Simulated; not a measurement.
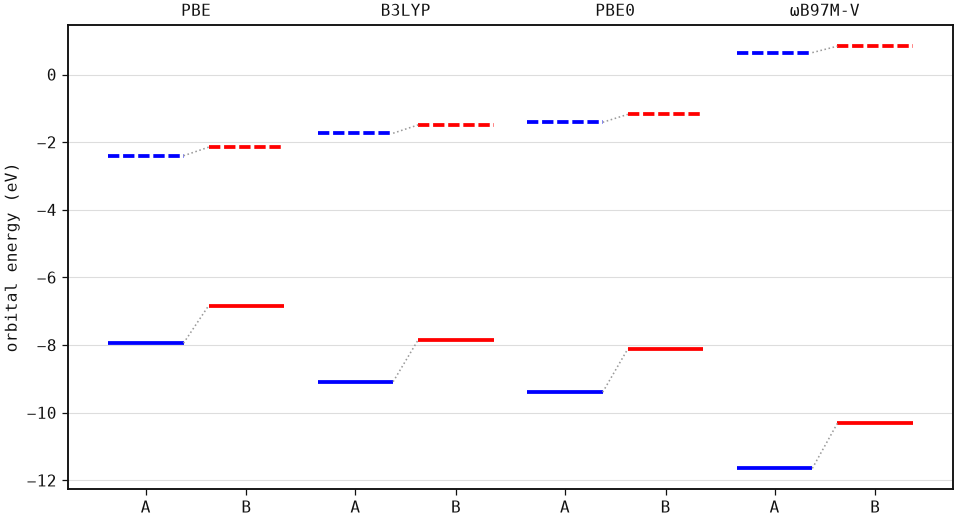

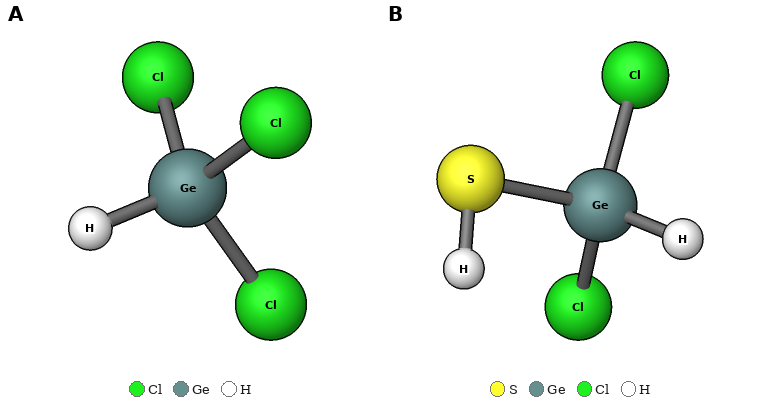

One change: A, GeHCl₃ (SMILES [Cl][GeH]([Cl])[Cl]), becomes B, GeH₂SCl₂ (SMILES [SH][GeH]([Cl])[Cl]). Cl on Ge is replaced by SH. HOMO (solid) and LUMO (dashed) computed in def2-TZVPP at PBE0-D4/def2-TZVP geometries, both minima by their frequencies, gas phase. Empty levels above zero depend strongly on the basis.

What does the change do to HOMO and LUMO?

PBE: the HOMO rises by 1.11 eV, the LUMO rises by 0.25 eV, and the separation goes from 5.54 to 4.68 eV. B3LYP: the HOMO rises by 1.24 eV, the LUMO rises by 0.25 eV, and the separation goes from 7.35 to 6.35 eV. PBE0: the HOMO rises by 1.28 eV, the LUMO rises by 0.23 eV, and the separation goes from 7.98 to 6.93 eV. ωB97M-V: the HOMO rises by 1.34 eV, the LUMO rises by 0.19 eV, and the separation goes from 12.29 to 11.15 eV.

Do the functionals agree on the effect?

They agree on the direction for both levels; the HOMO shift lies between 1.11 and 1.34 eV and the LUMO shift between 0.19 and 0.25 eV, while the separations themselves differ by up to 6.8 eV between functionals.
